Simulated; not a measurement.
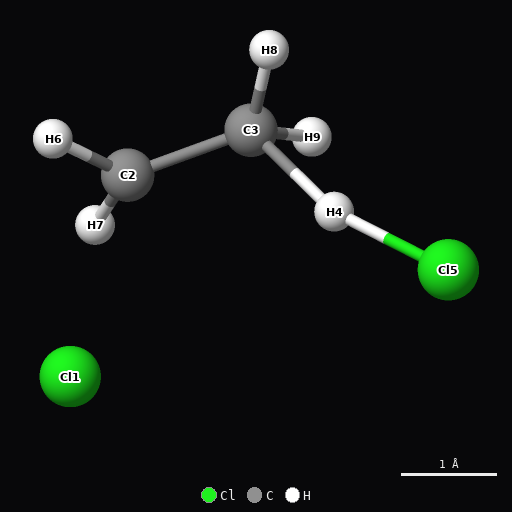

C2H5Cl2 (charge −1), before the saddle-point search. A ball-and-stick model, seen at a tilt.

The reaction that was planned forms H4–Cl5 and breaks Cl1–C2, C3–H4 (atoms numbered from 1 in input order).

All numbers below come from RKS PBE0-D4/def2-TZVPD.

Input
```yaml
crystal:
  periodic: [false, false, false]
  atoms:
    - {symbol: Cl, position_ang: [-1.482268, -0.315572, -2.110953]}
    - {symbol: C, position_ang: [-0.417732, -0.942904, 0.009205]}
    - {symbol: C, position_ang: [0.402847, -0.035281, 0.659217]}
    - {symbol: H, position_ang: [0.533176, 1.225209, -0.027041]}
    - {symbol: Cl, position_ang: [0.915603, 2.645039, -0.429195]}
    - {symbol: H, position_ang: [-0.000676, -1.738136, -0.605481]}
    - {symbol: H, position_ang: [-1.451894, -1.086015, 0.316088]}
    - {symbol: H, position_ang: [1.483293, -0.205432, 0.628631]}
    - {symbol: H, position_ang: [0.017650, 0.453091, 1.559430]}
basis:
  gaussian: {orbitals: def2-TZVPD}
total_charge: -1
hamiltonian: {xc: pbe0, dispersion: d4}
saddle:
  f_tol: 0.01
  max_steps: 50
  order_check: false
  mode_guess:
    - [-0.1980, 0.0736, -0.3731]
    - [0.1160, -0.1743, 0.3060]
    - [0.0239, -0.3980, 0.3167]
    - [0.0791, 0.5175, -0.2162]
    - [-0.0685, -0.2530, 0.0634]
    - [-0.0072, 0.0372, -0.0521]
    - [-0.0159, 0.0361, -0.0341]
    - [0.0665, 0.0600, -0.0241]
    - [0.0041, 0.1010, 0.0136]
```

**What does the optimiser find from here?**

The atom that moves furthest after the best rigid fit is Cl1 (0.061 Å). By element the largest moves are Cl 0.061 Å, H 0.014 Å, C 0.011 Å. Some distances before and after: Cl1–C2 2.454 → 2.399 Å, C3–H4 1.441 → 1.453 Å, H4–Cl5 1.524 → 1.514 Å, C2–H6 1.088 → 1.080 Å. The search converged after 9 steps with a largest force component of 0.00032 eV/Å and a curvature of −7.48 eV/Å² along the mode that it followed.

The structure at the end:

```xyz
9

Cl   -1.4449   -0.2894   -2.0705
C    -0.4223   -0.9401    0.0000
C     0.3975   -0.0418    0.6555
H     0.5308    1.2301   -0.0343
Cl    0.9016    2.6385   -0.4467
H    -0.0053   -1.7378   -0.5971
H    -1.4439   -1.0915    0.3165
H     1.4706   -0.2107    0.6263
H     0.0159    0.4429    1.5501
```

The end point in the same view:

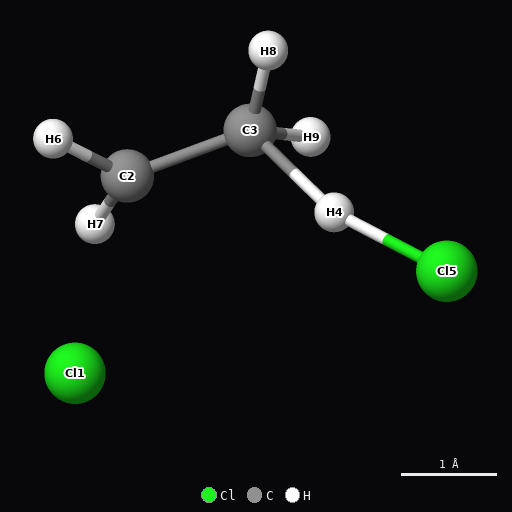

The run behind this (9 atoms in its input) needed 80 s on 4 threads (processor not recorded). The program was a development build.
